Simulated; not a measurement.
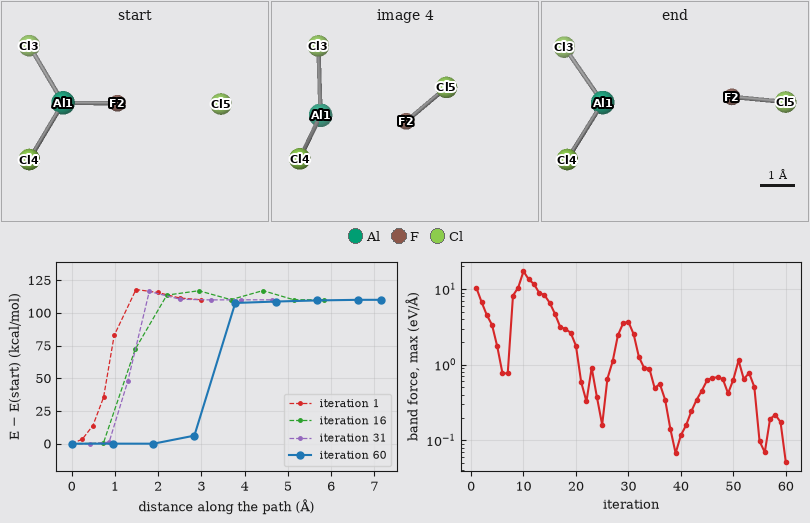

A search for the minimum-energy path of AlCl₃F (multiplicity 2), made up at the start of AlCl2F and Cl by the nudged elastic band. Images are numbered from 0 (start) to 8 (end). The plot follows the band through its iterations. Style: ball-and-stick. Shown at a tilt.

The calculation used UHF/6-31G*. Run with 7 movable images; climbing image; force threshold 0.03 eV/Å; iteration limit 60; starting path through a guess of the saddle point.

> Did the band converge, and can the barrier be trusted?

The result isn't final. The band hadn't converged when the run stopped after 60 iterations. The largest component of the band force went from 10 to 0.052 eV/Å. The first iteration put the highest image at 117.9 kcal/mol. No barrier shows: the energy is highest at the end, and the end lies 110.0 kcal/mol above the start.

Limits of the set-up: the start holds two separate molecules, 3.1 Å apart at their closest, whose relative position is a soft coordinate and is computed without a dispersion correction; Hartree-Fock leaves out electron correlation.

The run took 13 min on 2 threads of Arm Neoverse V2, with other jobs on the host, peak memory 0.34 GiB.
